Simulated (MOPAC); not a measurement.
**PM6-DH+ run of C5H6S (SMILES C#CC(=C)SC)**

What is the vertical ionisation energy of C5H6S at PM6-DH+? 

The results are computed with MOPAC 23.2.5.

7 further runs of the same task are left out: 2 that didn't finish, 5 set aside as unsound or not needed.

## (1) The molecule

C5H6S has 12 atoms, charge 0, and is taken as a singlet. SMILES: `C#CC(=C)SC`. Geometry: optimised at PM6-DH+. This is one conformer, not always the lowest.

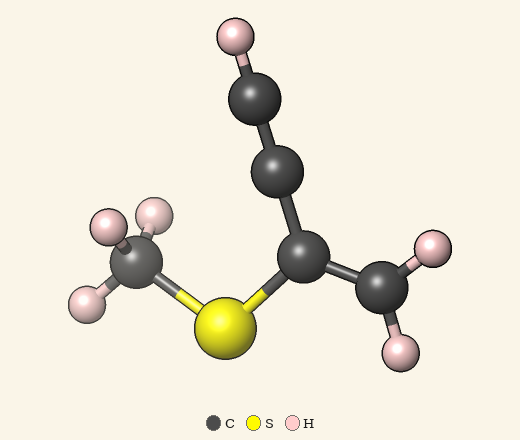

The structure, seen from a chosen angle (carbon dark grey, sulfur yellow, hydrogen pink).

## (2) Vibrational wavenumbers at PM6-DH+

Contents of mol.mop:

```
PM6-DH+ FORCE SINGLET THERMO(298,398,100) THREADS=1 AUX(PRECISION=6)

C#CC(=C)SC
C      0.459657 +1    -2.006907 +1    -0.850375 +1
C      0.087433 +1    -1.179051 +1    -0.055143 +1
C     -0.344502 +1    -0.209212 +1     0.873415 +1
C     -1.071001 +1    -0.458756 +1     1.964534 +1
S      0.153179 +1     1.463036 +1     0.572038 +1
C      0.820319 +1     1.473904 +1    -1.103225 +1
H      0.777724 +1    -2.717059 +1    -1.530007 +1
H     -1.392861 +1    -1.455248 +1     2.240522 +1
H     -1.397538 +1     0.302725 +1     2.660904 +1
H      1.120347 +1     2.506550 +1    -1.329189 +1
H      0.076618 +1     1.162705 +1    -1.845975 +1
H      1.702952 +1     0.830927 +1    -1.201787 +1
```

Command:

```console
$ mopac mol.mop
```

mol.out:

```text
MOPAC v23.2.5
PM6-DH+ CALCULATION RESULTS
[...]
           Empirical Formula: C5 H6 S  =    12 atoms
      MOLECULAR POINT GROUP   :   C1
[...]
 DIPOLE           X         Y         Z       TOTAL
 POINT-CHG.    -0.666     0.194     0.359     0.780
 HYBRID        -0.659     0.049     0.109     0.670
 SUM           -1.325     0.243     0.468     1.425
          GRADIENT NORM =   0.12497
[...]
          ZERO POINT ENERGY      52.366 KCAL/MOL
[...]
 FREQUENCY             6.63         S  5 -- C  6         +26.0% (999.0%)      0.0%
[...]
 FREQUENCY           107.48         C  6 -- H 10         +34.2% (499.3%)      0.4%
[...]
 FREQUENCY          2721.67         C  4 -- H  8         +49.9% ( 73.1%)     98.5%
[...]
 FREQUENCY          2770.32         C  6 -- H 11         +33.5% ( 55.7%)     96.3%
[...]
 FREQUENCY          2779.49         C  4 -- H  9         +48.9% ( 69.6%)     95.3%
[...]
 FREQUENCY          2881.30         C  1 -- H  7         +85.7% ( 97.1%)    100.0%
[...]
   TEMP. (K)   PARTITION FUNCTION   H.O.F.    ENTHALPY  HEAT CAPACITY ENTROPY
                                   KCAL/MOL   CAL/MOLE    CAL/K/MOL  CAL/K/MOL
 298.00  VIB.     0.5817D+03                  3020.5702    19.7362    22.7867
         ROT.     0.2122D+06                   888.2803     2.9808    27.3545
         INT.     0.1234D+09                  3908.8505    22.7170    50.1412
         TRA.     0.9402D+27                  1480.4672     4.9680    39.6605
         TOT.                       66.186    5389.3177    27.6850    89.8017
 298.00  VIB.     0.5817D+03                  3020.5702    19.7362    22.7867
         ROT.     0.2122D+06                   888.2803     2.9808    27.3545
[...]
           FORCE CONSTANT IN CARTESIAN COORDINATES (Millidynes/A)
    ATOM   CHEMICAL       X               Y               Z
   NUMBER   SYMBOL  FORCE CONSTANT  FORCE CONSTANT  FORCE CONSTANT
      1       C       23.063968        1.029393        1.030479
      2       C       25.808612        1.490802        1.237512
      3       C       11.705357        8.016107        3.435003
      4       C        8.814259        8.872183        3.900414
      5       S        3.629573        3.496223        1.633055
      6       C        5.537579        5.546290        5.501197
      7       H        4.418161        0.340574        0.339855
      8       H        1.088809        3.043580        1.101566
      9       H        4.214114        0.635179        0.420189
     10       H        1.176745        2.841794        1.189476
[...]
 * JOB ENDED NORMALLY *
[...]
```

It took 0.5 s on 1 thread of Arm Neoverse N1, shared host.

## (3) The doublet cation: the energy at PM6-DH+

Contents of input.mop:

```
PM6-DH+ UHF 1SCF DISP CHARGE=1 DOUBLET AUX(PRECISION=9) THREADS=1


C      0.459657 1    -2.006907 1    -0.850375 1
C      0.087433 1    -1.179051 1    -0.055143 1
C     -0.344502 1    -0.209212 1     0.873415 1
C     -1.071001 1    -0.458756 1     1.964534 1
S      0.153179 1     1.463036 1     0.572038 1
C      0.820319 1     1.473904 1    -1.103225 1
H      0.777724 1    -2.717059 1    -1.530007 1
H     -1.392861 1    -1.455248 1     2.240522 1
H     -1.397538 1     0.302725 1     2.660904 1
H      1.120347 1     2.506550 1    -1.329189 1
H      0.076618 1     1.162705 1    -1.845975 1
H      1.702952 1     0.830927 1    -1.201787 1
```

Command:

```console
$ mopac input.mop
```

input.out, shortened:

```text
MOPAC v23.2.5
PM6-DH+ CALCULATION RESULTS
[...]
           Empirical Formula: C5 H6 S  =    12 atoms
      MOLECULAR POINT GROUP   :   C1
[...]
     SCF FIELD WAS ACHIEVED
[...]
     *    WARNING - An energy term is incorrect or missing!
     *    FINAL HEAT OF FORMATION     =    253.16312 KCAL/MOL
     *    SUM OF CONTRIBUTIONS TO HoF =    241.16311 KCAL/MOL
     *                     DIFFERENCE =     12.00000 KCAL/MOL
          TOTAL ENERGY            =       -858.22239 EV
          ELECTRONIC ENERGY       =      -3293.06495 EV
          CORE-CORE REPULSION     =       2434.84255 EV
          COSMO AREA              =        142.49 SQUARE ANGSTROMS
          COSMO VOLUME            =        134.33 CUBIC ANGSTROMS
          IONIZATION POTENTIAL    =         14.712884 EV
          ALPHA SOMO LUMO (EV)    =        -14.713 -5.551
          BETA  SOMO LUMO (EV)    =        -14.883 -7.600
          NO. OF ALPHA ELECTRONS  =         16
          NO. OF BETA  ELECTRONS  =         15
[...]
                             CARTESIAN COORDINATES
[...]
              NET ATOMIC CHARGES AND DIPOLE CONTRIBUTIONS
  ATOM NO.   TYPE          CHARGE      No. of ELECS.   s-Pop       p-Pop       d-Pop
    1          C           0.003248        3.9968     1.16493     2.83182
    2          C          -0.214917        4.2149     1.08670     3.12822
    3          C          -0.069773        4.0698     1.09089     2.97888
    4          C          -0.133265        4.1333     1.13999     2.99328
    5          S           0.712299        5.2877     1.89810     3.21719     0.17241
    6          C          -0.610892        4.6109     1.11990     3.49099
    7          H           0.217521        0.7825     0.78248
    8          H           0.206453        0.7935     0.79355
    9          H           0.181791        0.8182     0.81821
   10          H           0.234401        0.7656     0.76560
   11          H           0.236956        0.7630     0.76304
   12          H           0.236177        0.7638     0.76382
 DIPOLE           X         Y         Z       TOTAL
 POINT-CHG.     0.071     2.373     0.338     2.398
 HYBRID         0.189    -0.197    -0.433     0.511
 SUM            0.259     2.176    -0.094     2.194
[...]
                    (S**2)  =    0.824600
[...]
 * JOB ENDED NORMALLY *
[...]
```

Run time: 0.06 s. Hardware: 1 thread of Arm Neoverse N1, shared host.

## (4) Outcome

At PM6-DH+:

```
                                          quantity           value
                 run 2, PM6-DH+: heat of formation   66.2 kcal/mol
        run 2, PM6-DH+: lowest harmonic wavenumber          7 cm⁻¹
       run 2, PM6-DH+: highest harmonic wavenumber       2881 cm⁻¹
                 run 2, PM6-DH+: zero-point energy    219.1 kJ/mol
                      doublet cation: total energy    -31.53909 Eh
        doublet cation: HOMO energy (over α and β)       -14.71 eV
        doublet cation: LUMO energy (over α and β)        -7.60 eV
                 doublet cation: dispersion energy    -3.90 kJ/mol
                 doublet cation: heat of formation  253.2 kcal/mol
                              doublet cation: ⟨S²⟩           0.825
vertical ionisation energy (to the doublet cation)        8.108 eV
```

What this shows: Removing an electron at fixed nuclei costs 8.11 eV (187 kcal/mol). All 30 modes (run 2, PM6-DH+) are real, though the softest (7 cm⁻¹) is within numerical noise.
